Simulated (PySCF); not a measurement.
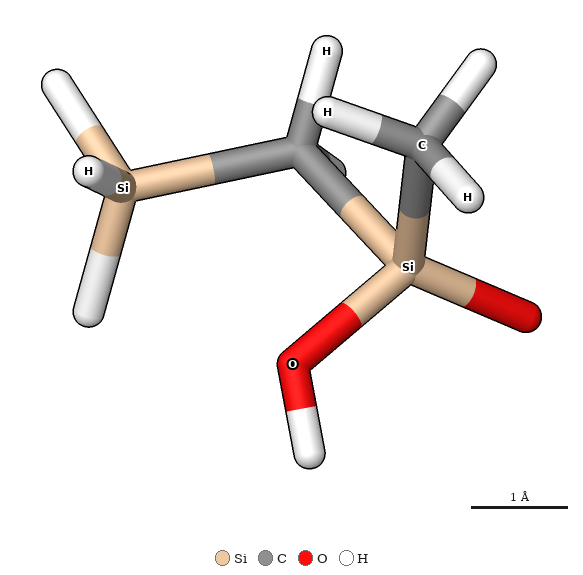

Figure 1. The structure as given in the input (stick view, seen at a tilt). Bond lengths as drawn: C–H 1.07 to 1.10 Å, C–Si 1.90 to 1.97 Å, H–O 0.94 Å, H–Si 1.43 to 1.50 Å and O–Si 1.49 to 1.67 Å.

**Geometry relaxation of C$_{2}$H$_{9}$O$_{2}$Si$_{2}$ (part 1 of 2)**

- system: C$_{2}$H$_{9}$O$_{2}$Si$_{2}$, multiplicity 2, SMILES C[Si]([O])(O)C[SiH3]
- method: PBE0-D3(BJ)/def2-SVP geometry optimisation, gas phase (PySCF 2.14.0)

### Output
```
step   0  E = -810.20212349  max force = 0.105883
step   1  E = -810.22434284  max force = 0.065919
step   2  E = -810.23153866  max force = 0.047298
step   3  E = -810.23766086  max force = 0.016897
step   4  E = -810.23888545  max force = 0.004452
step   5  E = -810.23911384  max force = 0.001805
step   6  E = -810.23935999  max force = 0.002537
step   7  E = -810.23951509  max force = 0.003686
step   8  E = -810.23993353  max force = 0.006301
step   9  E = -810.24026693  max force = 0.004007
step  10  E = -810.24080793  max force = 0.003894
step  11  E = -810.24096077  max force = 0.002346
step  12  E = -810.24101195  max force = 0.000919
step  13  E = -810.24103317  max force = 0.000388
step  14  E = -810.24103971  max force = 0.000468
step  15  E = -810.24104377  max force = 0.000429
optimisation converged
```

### Trajectory as extended XYZ (Å, eV, eV/Å), 16 frames, from step=0 to step=15
```
15
Properties=species:S:1:pos:R:3:forces:R:3 step=0 energy=-22046.72274
Si    0.1658   -1.0817   -0.6584   -3.4686   5.4447   1.7483
C    -1.6772   -1.1340    0.0083    1.0229  -0.5709   0.2566
C     0.8196   -0.0492    0.8903    0.8129  -0.3942  -0.2672
Si    0.8283    1.8088    0.5105   -1.5079  -0.8651   0.2343
O     0.0848    0.1721   -1.7549   -0.2667   0.1475   0.4719
O     0.8808   -2.3483   -0.9731    2.4387  -4.4167  -0.8811
H    -2.2569   -1.5497   -0.7906   -0.6828  -0.3957  -0.7416
H    -2.0212   -0.1402    0.2666    0.0469   0.5578  -0.0209
H    -1.7087   -1.7837    0.8854   -0.0263  -0.1957   0.1398
H     1.8415   -0.4433    1.0124    0.1235   0.1102   0.1014
H     0.2641   -0.3360    1.7857   -0.2331   0.0099   0.1453
H     1.7751    2.1481   -0.5104    0.7613   0.3011  -0.7471
H     1.1625    2.4264    1.7878    0.3478   0.4336   0.6601
H    -0.5661    2.2723    0.1854    0.2506  -0.0242  -0.0544
H     0.3967    0.0129   -2.6303    0.3808  -0.1424  -1.0453
15
Properties=species:S:1:pos:R:3:forces:R:3 step=1 energy=-22047.32736
Si    0.0918   -0.9799   -0.6190   -2.4159   3.3897   1.5113
C    -1.7304   -1.2039   -0.0536    0.6925  -0.3363  -0.3644
C     0.8730   -0.0459    0.9169    0.2338  -0.6943  -0.7010
Si    0.8660    1.8097    0.5596   -0.1762  -0.1647   0.3258
O     0.0194    0.2264   -1.7773    0.1900  -0.2845  -0.3063
O     0.8655   -2.2953   -0.9032    1.5299  -2.4119  -0.5087
H    -2.3016   -1.6408   -0.8834   -0.1646   0.0282   0.0327
H    -2.1125   -0.2056    0.1966   -0.0355   0.0252  -0.0195
H    -1.7644   -1.8708    0.8168   -0.0726  -0.0134   0.0509
H     1.8980   -0.4365    1.0187    0.0932   0.1846   0.1139
H     0.3196   -0.3428    1.8198   -0.0794   0.0565  -0.0215
H     1.8268    2.1628   -0.5049    0.1436   0.0591  -0.1479
H     1.2803    2.4667    1.8371    0.0845   0.1029   0.0508
H    -0.5040    2.3012    0.2462   -0.0296  -0.0006  -0.0635
H     0.3616    0.0292   -2.6553    0.0062   0.0596   0.0474
15
Properties=species:S:1:pos:R:3:forces:R:3 step=2 energy=-22047.52316
Si    0.0571   -0.9501   -0.5922   -1.6273   2.4322   1.0817
C    -1.7420   -1.2213   -0.0691    0.4781  -0.2984  -0.2865
C     0.8837   -0.0448    0.8995    0.1435  -0.5990  -0.5862
Si    0.8797    1.8156    0.5779   -0.0009  -0.0182   0.2295
O     0.0034    0.2209   -1.7875    0.1451  -0.2950  -0.2409
O     0.8720   -2.2856   -0.8712    1.0461  -1.5584  -0.3493
H    -2.3127   -1.6665   -0.8966   -0.1091   0.0344   0.0476
H    -2.1503   -0.2303    0.1727   -0.0720   0.0091   0.0114
H    -1.7855   -1.8846    0.8055   -0.0688   0.0197   0.0287
H     1.9166   -0.4176    0.9988    0.0345   0.1396   0.0975
H     0.3357   -0.3368    1.8075   -0.0177   0.0468   0.0399
H     1.8345    2.1780   -0.5040    0.0098   0.0159  -0.0193
H     1.3227    2.4758    1.8512    0.0213   0.0328  -0.0407
H    -0.4931    2.3132    0.2744    0.0021  -0.0055  -0.0397
H     0.3674    0.0087   -2.6521    0.0155   0.0440   0.0262
15
Properties=species:S:1:pos:R:3:forces:R:3 step=3 energy=-22047.68976
Si   -0.0371   -0.8584   -0.5168    0.5551  -0.2340  -0.8689
C    -1.7810   -1.2681   -0.1184   -0.5330  -0.0145   0.3102
C     0.9050   -0.0366    0.8433   -0.0089   0.3168   0.5781
Si    0.9336    1.8404    0.6400    0.0874   0.1341  -0.0500
O    -0.0501    0.1767   -1.8294   -0.1001  -0.0417   0.0093
O     0.9047   -2.2258   -0.7887   -0.1201   0.0423  -0.0253
H    -2.3321   -1.7455   -0.9427    0.1663   0.0148  -0.0736
H    -2.2961   -0.3177    0.0993   -0.0605  -0.0268   0.0470
H    -1.8605   -1.9200    0.7645    0.0234   0.0322   0.0209
H     1.9549   -0.3610    0.9275   -0.0512  -0.1546  -0.1214
H     0.4032   -0.3097    1.7870    0.0901   0.0472   0.0913
H     1.8383    2.2332   -0.4836   -0.0600  -0.0294   0.0386
H     1.4644    2.4824    1.8876   -0.0419  -0.0598  -0.0059
H    -0.4397    2.3706    0.3912   -0.0131   0.0061   0.0047
H     0.3815   -0.0861   -2.6456    0.0665  -0.0327   0.0451
15
Properties=species:S:1:pos:R:3:forces:R:3 step=4 energy=-22047.72308
Si   -0.0188   -0.8726   -0.5494   -0.0244   0.2290   0.0053
C    -1.7857   -1.2625   -0.1064   -0.0023   0.0446   0.0607
C     0.9028   -0.0264    0.8569   -0.1259  -0.0147  -0.0114
Si    0.9286    1.8514    0.6438    0.0531   0.0074   0.0304
O    -0.0407    0.1666   -1.8569   -0.0497  -0.0849   0.0229
O     0.8928   -2.2460   -0.8163    0.0349  -0.0908  -0.0401
H    -2.3253   -1.7447   -0.9344    0.0455  -0.0104  -0.0314
H    -2.2979   -0.3110    0.1120   -0.0160  -0.0224   0.0077
H    -1.8506   -1.9098    0.7807    0.0266   0.0064  -0.0058
H     1.9462   -0.3735    0.9298    0.0039  -0.0453  -0.0514
H     0.4033   -0.3000    1.8018    0.0356   0.0142   0.0072
H     1.8346    2.2431   -0.4747   -0.0260  -0.0024  -0.0021
H     1.4497    2.4796    1.9009   -0.0193  -0.0127  -0.0058
H    -0.4457    2.3813    0.3965   -0.0018  -0.0058  -0.0099
H     0.3956   -0.1012   -2.6693    0.0657  -0.0122   0.0236
15
Properties=species:S:1:pos:R:3:forces:R:3 step=5 energy=-22047.72930
Si   -0.0238   -0.8648   -0.5519   -0.0152   0.0928   0.0503
C    -1.7869   -1.2584   -0.1033   -0.0134   0.0432   0.0132
C     0.8969   -0.0236    0.8515   -0.0387   0.0031   0.0127
Si    0.9281    1.8550    0.6498    0.0303  -0.0105   0.0181
O    -0.0401    0.1587   -1.8681   -0.0604  -0.0448  -0.0320
O     0.8858   -2.2448   -0.8177   -0.0030  -0.0305  -0.0222
H    -2.3144   -1.7484   -0.9348    0.0100  -0.0172  -0.0057
H    -2.3123   -0.3138    0.1132   -0.0031  -0.0164  -0.0039
H    -1.8438   -1.9043    0.7850    0.0204  -0.0078  -0.0109
H     1.9385   -0.3801    0.9093    0.0091  -0.0103  -0.0258
H     0.4083   -0.2968    1.8019    0.0213  -0.0032  -0.0035
H     1.8218    2.2512   -0.4760   -0.0094   0.0039  -0.0052
H     1.4571    2.4739    1.9068   -0.0101  -0.0008   0.0007
H    -0.4479    2.3864    0.4135   -0.0009  -0.0038  -0.0060
H     0.4218   -0.1158   -2.6642    0.0630   0.0025   0.0201
15
Properties=species:S:1:pos:R:3:forces:R:3 step=6 energy=-22047.73599
Si   -0.0385   -0.8507   -0.5526    0.0410  -0.1305   0.0629
C    -1.7971   -1.2554   -0.1030   -0.0067   0.0402  -0.0356
C     0.8928   -0.0150    0.8423    0.0625   0.0036   0.0058
Si    0.9319    1.8643    0.6628   -0.0242  -0.0173  -0.0124
O    -0.0471    0.1376   -1.8917   -0.0768   0.0124  -0.0815
O     0.8670   -2.2438   -0.8175   -0.0653   0.0840   0.0253
H    -2.3035   -1.7642   -0.9368   -0.0134  -0.0141   0.0210
H    -2.3489   -0.3253    0.1070    0.0061   0.0008  -0.0080
H    -1.8385   -1.8990    0.7875    0.0037  -0.0173  -0.0027
H     1.9329   -0.3824    0.8690    0.0047   0.0231   0.0048
H     0.4291   -0.2905    1.8037   -0.0056  -0.0276  -0.0063
H     1.7992    2.2731   -0.4787    0.0116   0.0032  -0.0009
H     1.4779    2.4696    1.9179    0.0044   0.0070   0.0034
H    -0.4486    2.3959    0.4506    0.0015   0.0043   0.0014
H     0.4805   -0.1395   -2.6455    0.0564   0.0281   0.0227
15
Properties=species:S:1:pos:R:3:forces:R:3 step=7 energy=-22047.74021
Si   -0.0483   -0.8455   -0.5521    0.0512  -0.1895   0.0315
C    -1.8053   -1.2527   -0.1020    0.0065   0.0335  -0.0478
C     0.8936   -0.0126    0.8356    0.0957  -0.0140   0.0029
Si    0.9303    1.8669    0.6660   -0.0478  -0.0095  -0.0180
O    -0.0535    0.1248   -1.9043   -0.0864   0.0088  -0.0797
O     0.8530   -2.2449   -0.8140   -0.0693   0.1127   0.0439
H    -2.3015   -1.7746   -0.9341   -0.0218  -0.0064   0.0230
H    -2.3700   -0.3297    0.1025    0.0048   0.0075  -0.0056
H    -1.8373   -1.8941    0.7904   -0.0065  -0.0095   0.0027
H     1.9337   -0.3820    0.8417    0.0038   0.0367   0.0207
H     0.4465   -0.2940    1.8029   -0.0120  -0.0283  -0.0047
H     1.7812    2.2836   -0.4852    0.0188  -0.0003   0.0020
H     1.4870    2.4678    1.9180    0.0109   0.0092   0.0023
H    -0.4536    2.3963    0.4694    0.0038   0.0044   0.0038
H     0.5334   -0.1349   -2.6200    0.0484   0.0446   0.0231
15
Properties=species:S:1:pos:R:3:forces:R:3 step=8 energy=-22047.75160
Si   -0.0808   -0.8399   -0.5502    0.0412  -0.3240  -0.1197
C    -1.8360   -1.2384   -0.1023    0.0476  -0.0156  -0.0539
C     0.9052   -0.0127    0.8085    0.1691  -0.0651  -0.0603
Si    0.9174    1.8663    0.6664   -0.1154   0.0296   0.0082
O    -0.0817    0.0544   -1.9565   -0.0221   0.0113   0.0480
O     0.8058   -2.2604   -0.7803   -0.0442   0.1476   0.1056
H    -2.2957   -1.8167   -0.9181   -0.0492   0.0227   0.0153
H    -2.4425   -0.3376    0.0694    0.0048   0.0290   0.0017
H    -1.8391   -1.8592    0.8056   -0.0527   0.0189   0.0218
H     1.9458   -0.3777    0.7382    0.0019   0.0668   0.0670
H     0.5229   -0.3216    1.7944   -0.0357  -0.0134  -0.0028
H     1.7086    2.3092   -0.5180    0.0369  -0.0131   0.0021
H     1.5106    2.4630    1.9025    0.0299   0.0148  -0.0085
H    -0.4801    2.3794    0.5246    0.0112   0.0023   0.0075
H     0.7287   -0.0336   -2.4692   -0.0233   0.0881  -0.0319
15
Properties=species:S:1:pos:R:3:forces:R:3 step=9 energy=-22047.76067
Si   -0.0762   -0.8497   -0.5503    0.0393  -0.2061  -0.1361
C    -1.8347   -1.2372   -0.1022    0.0469  -0.0126  -0.0370
C     0.9114   -0.0203    0.8084    0.1154  -0.0541  -0.0298
Si    0.9105    1.8593    0.6606   -0.0806   0.0195   0.0083
O    -0.0811    0.0605   -1.9478   -0.0338  -0.0328   0.0509
O     0.8143   -2.2636   -0.7729   -0.0221   0.0898   0.0747
H    -2.3062   -1.8104   -0.9148   -0.0318   0.0253   0.0043
H    -2.4280   -0.3271    0.0682    0.0013   0.0251   0.0024
H    -1.8478   -1.8555    0.8076   -0.0391   0.0248   0.0160
H     1.9552   -0.3756    0.7464   -0.0003   0.0480   0.0486
H     0.5236   -0.3319    1.7914   -0.0216  -0.0022   0.0055
H     1.7078    2.2986   -0.5216    0.0240  -0.0085   0.0027
H     1.5003    2.4647    1.8946    0.0218   0.0090  -0.0079
H    -0.4877    2.3672    0.5135    0.0055   0.0004   0.0038
H     0.7277   -0.0046   -2.4663   -0.0249   0.0743  -0.0064
```

Timing: the PBE0-D3(BJ)/def2-SVP geometry optimisation behind this (15 atoms in its input) took 5.9 min of wall time on one thread of Arm Neoverse V1, with a peak memory of 0.79 GiB. The host was shared with other jobs, which can slow a run.
